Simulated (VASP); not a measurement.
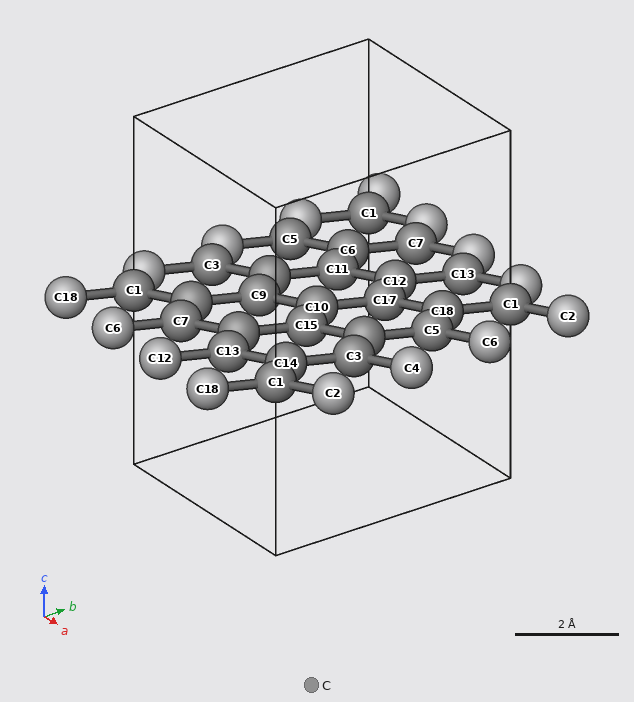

*The input geometry (ball-and-stick view of the cell of the calculation, with the vacuum cut short, seen slightly off an axis; neighbours outside the cell are drawn fainter; atoms are numbered from 1 in the order of the input).*

Near neighbours in the crystal (not all of them lie inside the picture): C has 3 C at 1.42 Å.

**Geometry relaxation of C (part 1 of 2)**

C (slab, 18 atoms in the cell), computed with Kohn-Sham DFT of a periodic cell, PBE with D3(BJ), VASP PAW PBE potentials, recommended, no spin polarisation (VASP 6.6.1).

It belongs to a series of runs on one base structure; here: start relaxed.

## OSZICAR
```
N       E                     dE             d eps       ncg     rms          rms(c)
DAV:   1     0.653065076734E+03    0.65307E+03   -0.28350E+04   192   0.121E+03
DAV:   2    -0.653441496480E+02   -0.71841E+03   -0.70349E+03   266   0.297E+02
DAV:   3    -0.173877490105E+03   -0.10853E+03   -0.10815E+03   218   0.121E+02
DAV:   4    -0.177005991630E+03   -0.31285E+01   -0.31027E+01   232   0.256E+01
DAV:   5    -0.177095667262E+03   -0.89676E-01   -0.89560E-01   272   0.381E+00    0.189E+01
DAV:   6    -0.168875672138E+03    0.82200E+01   -0.79100E+00   202   0.106E+01    0.111E+01
DAV:   7    -0.165712609075E+03    0.31631E+01   -0.10550E+01   208   0.120E+01    0.288E+00
DAV:   8    -0.165651512260E+03    0.61097E-01   -0.20081E-01   224   0.195E+00    0.277E-01
DAV:   9    -0.165638400151E+03    0.13112E-01   -0.12859E-02   222   0.413E-01    0.216E-01
DAV:  10    -0.165610514178E+03    0.27886E-01   -0.24023E-02   202   0.428E-01    0.139E-01
DAV:  11    -0.165611461224E+03   -0.94705E-03   -0.10956E-02   196   0.333E-01    0.189E-01
DAV:  12    -0.165618335660E+03   -0.68744E-02   -0.43392E-03   206   0.248E-01    0.418E-02
DAV:  13    -0.165627013052E+03   -0.86774E-02   -0.23560E-03   196   0.137E-01    0.444E-02
DAV:  14    -0.165627363825E+03   -0.35077E-03   -0.26405E-04   202   0.534E-02    0.105E-02
DAV:  15    -0.165627972213E+03   -0.60839E-03   -0.82811E-05   220   0.272E-02    0.450E-03
DAV:  16    -0.165628023457E+03   -0.51244E-04   -0.32978E-06   172   0.653E-03    0.754E-04
DAV:  17    -0.165628043769E+03   -0.20312E-04   -0.86256E-07   164   0.290E-03    0.116E-03
DAV:  18    -0.165628046520E+03   -0.27511E-05   -0.18850E-07   124   0.124E-03    0.174E-04
DAV:  19    -0.165628046827E+03   -0.30708E-06   -0.29969E-08   118   0.608E-04
   1 F= -.16722766E+03 E0= -.16719301E+03  d E =-.167228E+03
```

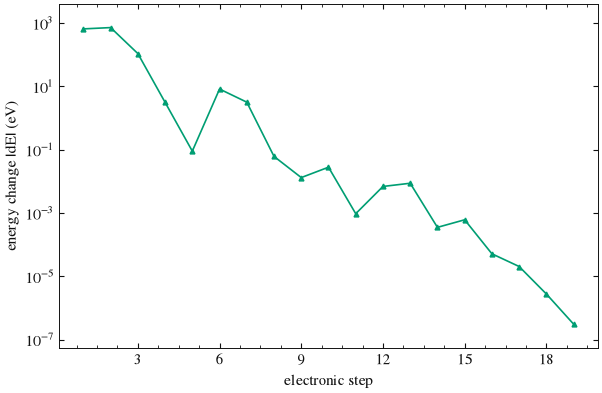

*Convergence of the self-consistent field: energy change |dE| against the electronic step.*

It takes 19 electronic steps. The density is held fixed in the first few steps, and dE rises again when its update begins.

## Parts of OUTCAR
```
EDIFF = 1E-6
   EDIFFG = -0.08
   ENCUT = 520
   GGA = PE
   IBRION = 2
   ISIF = 2
   ISMEAR = -1
   IVDW = 12
   LASPH = True
   LREAL = Auto
   NELM = 100
   NSW = 45
   PREC = Accurate
 IVDW          = 12
 VDW_S6        =  1.00000000  s6, scaling of the dipole-dipole dispersion
 VDW_S8        =  0.78750002  s8, scaling of the dipole-quadrupole dispersion
 VDW_A1        =  0.42890000  a1, scaling of the critical radii
 VDW_A2        =  4.44070005  a2, offset of the critical radii
 VDW_RADIUS    = 50.20216178  two-body interaction cutoff (in Angstroms)
 VDW_CNRADIUS  = 21.16708996  CN, coordination number cutoff (in Angstroms)

 ion  position               nearest neighbor table
   1  0.000  0.000  0.077-   2 1.42  14 1.42  18 1.42
   2  0.222  0.111  0.077-   1 1.42   7 1.42   9 1.42
   3  0.000  0.333  0.077-   4 1.42  16 1.42  14 1.42
   4  0.222  0.444  0.077-   3 1.42   9 1.42  11 1.42
   5  0.000  0.667  0.077-   6 1.42  18 1.42  16 1.42
   6  0.222  0.778  0.077-   5 1.42  11 1.42   7 1.42
   7  0.333  0.000  0.077-   2 1.42   6 1.42   8 1.42
   8  0.556  0.111  0.077-  13 1.42  15 1.42   7 1.42
   9  0.333  0.333  0.077-   4 1.42   2 1.42  10 1.42
  10  0.556  0.444  0.077-  15 1.42   9 1.42  17 1.42
  11  0.333  0.667  0.077-   6 1.42  12 1.42   4 1.42
  12  0.556  0.778  0.077-  17 1.42  13 1.42  11 1.42
  13  0.667  0.000  0.077-  14 1.42   8 1.42  12 1.42
  14  0.889  0.111  0.077-  13 1.42   1 1.42   3 1.42
  15  0.667  0.333  0.077-  16 1.42  10 1.42   8 1.42
  16  0.889  0.444  0.077-  15 1.42   3 1.42   5 1.42
  17  0.667  0.667  0.077-  18 1.42  12 1.42  10 1.42
  18  0.889  0.778  0.077-  17 1.42   5 1.42   1 1.42

  LATTYP: Found a hexagonal cell.
 ALAT       =     7.3980000000
 C/A-ratio  =     1.7572316842

  Lattice vectors:

 A1 = (   7.3980000000,   0.0000000000,   0.0000000000)
 A2 = (  -3.6990000000,   6.4068560000,   0.0000000000)
 A3 = (   0.0000000000,   0.0000000000,  13.0000000000)

Analysis of symmetry for initial positions (statically):
=====================================================================
 Subroutine PRICEL returns following result:

  LATTYP: Found a hexagonal cell.
 ALAT       =     2.4659997534
 C/A-ratio  =     5.2716955799

  Lattice vectors:

 A1 = (   2.4659997534,   0.0000000000,   0.0000000000)
 A2 = (  -1.2329998767,   2.1356184531,   0.0000000000)
 A3 = (   0.0000000000,   0.0000000000,  13.0000000000)

   9 primitive cells build up your supercell.

 Routine SETGRP: Setting up the symmetry group for a
 hexagonal supercell.

 Subroutine GETGRP returns: Found 24 space group operations
 (whereof  6 operations were pure point group operations)
 out of a pool of 24 trial point group operations.

The static configuration has the point symmetry C_3v.
 The point group associated with its full space group is D_6h.

Analysis of symmetry for dynamics (positions and initial velocities):
=====================================================================
 Subroutine PRICEL returns following result:

  LATTYP: Found a hexagonal cell.
 ALAT       =     2.4659997534
 C/A-ratio  =     5.2716955799

  Lattice vectors:

 A1 = (   2.4659997534,   0.0000000000,   0.0000000000)
 A2 = (  -1.2329998767,   2.1356184531,   0.0000000000)
 A3 = (   0.0000000000,   0.0000000000,  13.0000000000)

   9 primitive cells build up your supercell.

 Routine SETGRP: Setting up the symmetry group for a
 hexagonal supercell.

 Subroutine GETGRP returns: Found 24 space group operations
 (whereof  6 operations were pure point group operations)
 out of a pool of 24 trial point group operations.

The dynamic configuration has the point symmetry C_3v.
 The point group associated with its full space group is D_6h.

 Subroutine INISYM returns: Found 24 space group operations
 (whereof  6 operations are pure point group operations),
 and found     9 'primitive' translations

----------------------------------------------------------------------------------------

                                     Primitive cell

  volume of cell :      68.4636

  direct lattice vectors                    reciprocal lattice vectors
     2.465999753  0.000000000  0.000000000     0.405515045  0.234124218  0.000000000
    -1.232999877  2.135618453  0.000000000     0.000000000  0.468248436  0.000000000
     0.000000000  0.000000000 13.000000000     0.000000000  0.000000000  0.076923077

  length of vectors
     2.465999753  2.465999772 13.000000000     0.468248439  0.468248436  0.076923077

  position of ions in fractional coordinates (direct lattice)
     0.000000000  0.000000000  0.076923100
     0.666666967  0.333333333  0.076923100

  ion indices of the primitive-cell ions
   primitive index   ion index
                 1           1
                 2          14

----------------------------------------------------------------------------------------

 KPOINTS: k-points

Automatic generation of k-mesh.
 Grid dimensions read from file:
 generate k-points for:    2    2    1

 Generating k-lattice:

  Cartesian coordinates                     Fractional coordinates (reciprocal lattice)
     0.067585834  0.039020699  0.000000000     0.500000000 -0.000000000  0.000000000
     0.000000000  0.078041398  0.000000000     0.000000000  0.500000000  0.000000000
     0.000000000  0.000000000  0.076923077     0.000000000  0.000000000  1.000000000

  Length of vectors
     0.078041399  0.078041398  0.076923077

  Shift w.r.t. Gamma in fractional coordinates (k-lattice)
     0.000000000  0.000000000  0.000000000

 Subroutine IBZKPT returns following result:
 ===========================================

 Found      2 irreducible k-points:

 Following reciprocal coordinates:
            Coordinates               Weight
  0.000000  0.000000  0.000000      1.000000
  0.500000  0.000000  0.000000      3.000000
   k-points           NKPTS =      2   k-points in BZ     NKDIM =      2   number of bands    NBANDS=     46
   number of dos      NEDOS =    301   number of ions     NIONS =     18
   total plane-waves  NPLWV = 307328
   dimension x,y,z NGX =    56 NGY =   56 NGZ =   98
   dimension x,y,z NGXF=   112 NGYF=  112 NGZF=  196
   ions per type =              18
   NGX,Y,Z   is equivalent  to a cutoff of  12.58, 12.58, 12.53 a.u.
   NGXF,Y,Z  is equivalent  to a cutoff of  25.17, 25.17, 25.06 a.u.
 SYSTEM =  unknown system
   PREC   = accura    normal or accurate (medium, high low for compatibility)
   ISTART =      0    job   : 0-new  1-cont  2-samecut
   ICHARG =      2    charge: 1-file 2-atom 10-const
   ISPIN  =      1    spin polarized calculation?
   LNONCOLLINEAR =      F non collinear calculations
   LSORBIT =      F    spin-orbit coupling
   LASPH  =      T    aspherical Exc in radial PAW
   ENCUT  =  520.0 eV  38.22 Ry    6.18 a.u.  13.76 13.76 24.17*2*pi/ulx,y,z
   NELM   =    100;   NELMIN=  2; NELMDL= -5     # of ELM steps
   EDIFF  = 0.1E-05   stopping-criterion for ELM
   LREAL  =      T    real-space projection
   EDIFFG = -.8E-01   stopping-criterion for IOM
   NSW    =     45    number of steps for IOM
   IBRION =      2    ionic relax: 0-MD 1-quasi-New 2-CG
   NFREE  =      1    steps in history (QN), initial steepest desc. (CG)
   ISIF   =      2    stress and relaxation
   ISYM   =      2    0-nonsym 1-usesym 2-fastsym
   POTIM  = 0.5000    time-step for ionic-motion
   TEBEG  =    0.0;   TEEND  =   0.0 temperature during run
   PSTRESS=    0.0 pullay stress
   NELECT =      72.0000    total number of electrons
   NUPDOWN=      -1.0000    fix difference up-down
   EMIN   =  10.00;   EMAX   =-10.00  energy-range for DOS
   EFERMI =   0.00;   METHOD = LEGACY
   ISMEAR =    -1;   SIGMA  =   0.05  broadening in eV -4-tet -1-fermi 0-gaus
   EFERMI_NEDOS =   21; number of points for ismear=-14 and -15
   IALGO  =     38    algorithm
   IMIX   =      4    mixing-type and parameters
     AMIX     =   0.40;   BMIX     =  1.00
     AMIX_MAG =   1.60;   BMIX_MAG =  1.00
  volume/ion in A,a.u.               =      34.23       231.01
  Fermi-wavevector in a.u.,A,eV,Ry     =   0.800359  1.512459  8.715544  0.640574
  Thomas-Fermi vector in A             =   1.907639
   LORBIT       =      0    0 simple, 1 ext, 2 COOP (PROOUT), +10 PAW based schemes
   GGA     = PE    functional components
   LHFCALC =     F    Hartree Fock is set to
   AEXX    =    0.0000 exact exchange contribution
   IVDW    =    12    specifies the selected vdW correction
   LEPSILON=     F    determine dielectric tensor
   LRPA    =     F    only Hartree local field effects (RPA)
 conjugate gradient relaxation of ions
 non-spin polarized calculation
  energy-cutoff  :      520.00
  volume of cell :      616.17
 maximum number of plane-waves:     16651
 NGX is ok and might be reduce to    56
   NGX = 27   NGY = 27   NGZ = 49

 number of electron      71.9999999 magnetization

 Free energy of the ion-electron system (eV)
  ---------------------------------------------------
  ext. energy  EPLUGINS =         0.00000000
  ---------------------------------------------------
  free energy    TOTEN  =      -165.62804683 eV

  energy without entropy =     -165.55873211  energy(sigma->0) =     -165.59338947

 E-fermi :  -1.9327     XC(G=0):  -3.2991     alpha+bet : -2.9278
```

Run time: the PBE+D3(BJ) relaxation behind this (18 atoms in its input) took 79 s on one MPI rank of AMD EPYC 9R45 (Zen 5). The command was `mpirun -np 1 vasp_std > vasp.out`. The host was shared with other jobs, which can slow a run.
